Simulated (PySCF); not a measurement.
# Spin–spin coupling calculation of C6H10N2

The run: spin–spin coupling calculation of C6H10N2. Method and program: CAM-B3LYP/pcSseg-1 indirect spin-spin coupling, non-relativistic, gas phase (PySCF 2.14.0).

Some settings of this run were made unusual or wrong on purpose. The geometry comes from this level: GFN2-xTB. Figures and captions count atoms from 1; the log counts them from 0 in places.

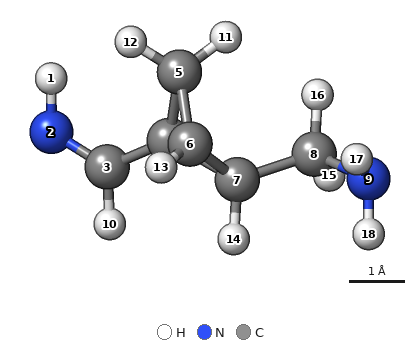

**Figure 1.** The structure (ball-and-stick view, seen at a tilt; atoms are numbered from 1 in the order of the input). Bond lengths as drawn: C–C 1.44 to 1.52 Å, C–H 1.07 to 1.09 Å, C–N 1.26 to 1.45 Å and H–N 1.01 to 1.02 Å.

### The input
```
{"job": {"kind": "j", "xc": "CAM-B3LYP", "basis": "pcSseg-1", "grid": 0, "scf": {"max_cycle": 87}}, "charge": 0, "multiplicity": 1}
H     -3.443646     0.275389    -0.501175
N     -3.028714     0.413444    -1.422782
C     -1.769148     0.328233    -1.444900
C     -0.872160     0.080239    -0.344658
C     -1.130156    -0.455557     1.037156
C     -0.170063    -1.173034     0.151664
C      0.635239    -0.011208    -0.320248
C      1.517041     0.830354     0.593968
N      2.801653     0.216410     0.879515
H     -1.291253     0.487401    -2.410162
H     -0.770157     0.088883     1.899548
H     -2.087077    -0.935299     1.210780
H     -0.214037    -2.176105    -0.222344
H      1.102036    -0.146446    -1.297846
H      1.707290     1.792979     0.109837
H      1.030921     1.027593     1.549799
H      2.665706    -0.674421     1.346339
H      3.307765     0.037461     0.018279
```

The first line tells a small driver script what to run in PySCF; the rest is the geometry in Å.

Command:
```bash
OMP_NUM_THREADS=1 python <driver script> task.json out
```

### Output
```
final grid: 14840 points
cycle   1  E = -343.7011184117  dE =  1.633e+00  |g| = 5.143e-01  |ddm| = 3.859e+00
cycle   2  E = -343.6838290684  dE =  1.729e-02  |g| = 6.405e-01  |ddm| = 1.289e+00
cycle   3  E = -343.7671256174  dE = -8.330e-02  |g| = 8.314e-02  |ddm| = 7.132e-01
cycle   4  E = -343.7684820832  dE = -1.356e-03  |g| = 4.352e-02  |ddm| = 1.020e-01
cycle   5  E = -343.7688995775  dE = -4.175e-04  |g| = 8.491e-03  |ddm| = 4.885e-02
cycle   6  E = -343.7689180086  dE = -1.843e-05  |g| = 2.944e-03  |ddm| = 1.376e-02
cycle   7  E = -343.7689204306  dE = -2.422e-06  |g| = 1.014e-03  |ddm| = 4.255e-03
cycle   8  E = -343.7689208097  dE = -3.791e-07  |g| = 3.381e-04  |ddm| = 2.761e-03
cycle   9  E = -343.7689208452  dE = -3.553e-08  |g| = 1.037e-04  |ddm| = 5.854e-04
cycle  10  E = -343.7689208483  dE = -3.105e-09  |g| = 3.208e-05  |ddm| = 2.337e-04
cycle  11  E = -343.7689208486  dE = -2.619e-10  |g| = 1.266e-05  |ddm| = 4.245e-05
converged SCF energy = -343.7689208486

Indirect spin-spin couplings (Hz)
  i      j    bonds     total        FC       PSO       DSO        SD
  0 H    1 N    1    -55.348   -53.975    -1.061    -0.242    -0.070
  0 H    2 C    2     -8.302    -5.005    -2.630    -0.667         -
  0 H    3 C    3     11.699    11.907    -0.378     0.170         -
  0 H    5 C    4     -1.263    -1.168     0.030    -0.125         -
  0 H    6 C    4     -0.173    -0.115     0.208    -0.266         -
  0 H    7 C    5     -0.328    -0.308     0.115    -0.135         -
  0 H    9 H    3     20.436    21.621     2.968    -4.152         -
  0 H   10 H    5     -0.574    -0.505     0.076    -0.145         -
  0 H   12 H    5      0.313     0.456     0.389    -0.532         -
  0 H   13 H    5     -0.290    -0.039     1.014    -1.265         -
  1 N    2 C    1    -18.549   -24.879     8.436    -0.054    -2.051
  1 N    3 C    2      3.283     2.532     0.559     0.016     0.176
  1 N    4 C    3      0.245     0.079     0.120     0.008     0.038
  1 N    5 C    3     -0.902    -1.426     0.023     0.027     0.474
  1 N    6 C    3     -0.093    -0.031    -0.011     0.032    -0.084
  1 N    7 C    4     -0.394    -0.386    -0.021     0.020    -0.006
  1 N    9 H    2     -9.198   -10.533     1.251     0.212    -0.128
  1 N   10 H    4     -0.578    -0.642    -0.029     0.108    -0.014
  1 N   12 H    4      0.199     0.376    -0.029     0.079    -0.227
  1 N   13 H    4      0.187     0.027     0.020     0.112     0.029
  2 C    3 C    1     74.888    77.079    -2.506     0.315         -
  2 C    4 C    2      0.914     1.111    -0.180    -0.017         -
  2 C    5 C    2     -3.517    -3.154    -0.346    -0.017         -
  2 C    6 C    2      1.232     1.444    -0.223     0.010         -
  2 C    7 C    3     -0.532    -0.522     0.015    -0.024         -
  2 C    9 H    1    172.846   172.023    -0.177     1.000         -
  2 C   10 H    3     -0.616    -0.518     0.233    -0.332         -
  2 C   11 H    3      0.735     0.941    -0.188    -0.018         -
  2 C   12 H    3      4.443     4.429     0.084    -0.070         -
  2 C   13 H    3      1.545     1.666    -0.234     0.114         -
  3 C    4 C    1     35.962    37.153    -1.453     0.262         -
  3 C    5 C    1     -6.975    -6.519    -0.707     0.251         -
  3 C    6 C    1     34.809    36.044    -1.527     0.291         -
  3 C    7 C    2      1.316     1.379    -0.090     0.027         -
  3 C    8 N    3     -0.134    -0.252     0.105     0.024    -0.011
  3 C    9 H    2     15.321    15.658    -0.294    -0.042         -
  3 C   10 H    2      0.397     0.227     0.323    -0.153         -
  3 C   11 H    2     -2.458    -2.420     0.082    -0.120         -
  3 C   12 H    2     -2.918    -2.996     0.424    -0.346         -
  3 C   13 H    2     -2.642    -2.539    -0.067    -0.036         -
  3 C   14 H    3      0.315     0.347    -0.023    -0.009         -
  3 C   15 H    3      0.623     0.516    -0.028     0.136         -
  3 C   16 H    4     -0.496    -0.490     0.181    -0.188         -
  3 C   17 H    4     -0.497    -0.421     0.156    -0.232         -
  4 C    5 C    1     37.680    39.155    -1.702     0.227         -
  4 C    6 C    2     -1.434    -0.993    -0.454     0.013         -
  4 C    7 C    3      3.897     3.974    -0.102     0.025         -
  4 C    9 H    3      3.127     3.265     0.313    -0.451         -
  4 C   10 H    1    177.433   175.916     0.572     0.945         -
  4 C   11 H    1    160.082   158.350     0.835     0.898         -
  4 C   12 H    2      3.305     3.470     0.250    -0.416         -
  4 C   13 H    3      9.500     9.695     0.382    -0.577         -
  5 C    6 C    1     39.549    41.267    -1.979     0.261         -
  5 C    7 C    2     -0.677    -0.671    -0.012     0.006         -
  5 C    8 N    3     -0.323    -0.358     0.022     0.003     0.011
  5 C    9 H    3      0.060     0.151     0.114    -0.205         -
  5 C   10 H    2     -0.122    -0.227     0.359    -0.254         -
  5 C   11 H    2     -3.470    -3.305     0.040    -0.205         -
  5 C   12 H    1    193.313   192.239     0.049     1.025         -
  5 C   13 H    2     -3.405    -3.194    -0.092    -0.120         -
  5 C   14 H    3      8.722     8.825     0.307    -0.410         -
  5 C   15 H    3      1.465     1.403     0.036     0.027         -
  5 C   17 H    4     -0.157    -0.121     0.065    -0.101         -
  6 C    7 C    1     58.587    59.151    -0.836     0.272         -
  6 C    8 N    2      0.547     0.153     0.354    -0.007     0.047
  6 C    9 H    3      0.802     0.785    -0.102     0.119         -
  6 C   10 H    3      3.184     3.260    -0.109     0.034         -
  6 C   11 H    3     10.441    10.620     0.370    -0.548         -
  6 C   12 H    2      2.419     2.589     0.175    -0.345         -
  6 C   13 H    1    155.484   153.709     0.614     1.161         -
  6 C   14 H    2      0.350     0.481    -0.176     0.045         -
  6 C   15 H    2     -1.523    -1.471    -0.060     0.009         -
  6 C   16 H    3      0.662     0.694    -0.133     0.101         -
  6 C   17 H    3      0.751     0.734    -0.102     0.119         -
  7 C    8 N    1    -10.656    -9.806    -0.051    -0.076    -0.723
  7 C   10 H    4      0.449     0.356    -0.233     0.326         -
  7 C   12 H    3     -0.183    -0.137     0.302    -0.347         -
  7 C   13 H    2      1.262     1.360    -0.053    -0.045         -
  7 C   14 H    1    151.509   149.879     0.684     0.946         -
  7 C   15 H    1    152.453   150.818     0.626     1.008         -
  7 C   16 H    2     -1.976    -1.993     0.359    -0.342         -
  7 C   17 H    2     -1.778    -1.774     0.362    -0.366         -
  8 N   12 H    4     -0.239    -0.274    -0.045     0.069     0.011
  8 N   13 H    3     -0.243    -0.285     0.002     0.018     0.022
  8 N   14 H    2     -2.189    -2.119    -0.163     0.082     0.011
  8 N   15 H    2     -2.009    -1.947    -0.140     0.066     0.011
  8 N   16 H    1    -68.718   -65.361    -2.891    -0.266    -0.200
  8 N   17 H    1    -68.465   -65.002    -2.988    -0.263    -0.212
  9 H   11 H    4     -0.809    -0.502     1.327    -1.634         -
  9 H   12 H    4     -0.278    -0.160     0.462    -0.579         -
  9 H   13 H    4      0.203    -0.015    -1.186     1.404         -
 10 H   11 H    2     -4.080    -4.010     2.518    -2.588         -
 10 H   12 H    3      0.415     0.746     2.180    -2.511         -
 10 H   13 H    4     -0.819    -0.471     1.703    -2.051         -
 10 H   14 H    5     -0.186    -0.109     0.389    -0.466         -
 10 H   15 H    5      0.233    -0.354    -3.055     3.642         -
 10 H   17 H    6     -0.176     0.009     0.923    -1.108         -
 11 H   12 H    3      2.211     2.370     0.480    -0.639         -
 11 H   13 H    4      2.549     2.831     1.831    -2.112         -
 11 H   14 H    5     -0.308    -0.088     1.236    -1.455         -
 11 H   15 H    5     -0.322    -0.222     0.759    -0.859         -
 12 H   13 H    3      2.183     2.304     0.325    -0.446         -
 12 H   14 H    4      0.428     0.676     1.535    -1.783         -
 12 H   15 H    4     -0.300    -0.099     1.296    -1.497         -
 13 H   14 H    3      2.167     2.150     0.061    -0.045         -
 13 H   15 H    3      7.789     8.175     2.235    -2.621         -
 13 H   16 H    4     -0.308    -0.131     0.527    -0.703         -
 14 H   15 H    2    -13.158   -13.097     1.869    -1.930         -
 14 H   16 H    3     12.366    12.859     3.168    -3.661         -
 14 H   17 H    3      1.573     1.708     0.546    -0.681         -
 15 H   16 H    3      1.593     1.715     0.397    -0.519         -
 15 H   17 H    3     12.219    12.709     3.130    -3.619         -
 16 H   17 H    2     -5.741    -6.132     4.728    -4.338         -
```

### What the run reported

- outcome: converged
- total energy: −343.768921 hartree
- HOMO: −7.93 eV
- LUMO: 0.82 eV
- dipole moment: 2.36 D
- hardware: 1 CPU thread, shared host
- wall time: 58 s
- peak memory: 0.98 GiB

Some settings of this run were drawn to be unusual or wrong; see grid = 0. It converged; results that depend on the unusual settings are not reference values.

Hardware used: one thread of Arm Neoverse V1. The machine was shared with other jobs.
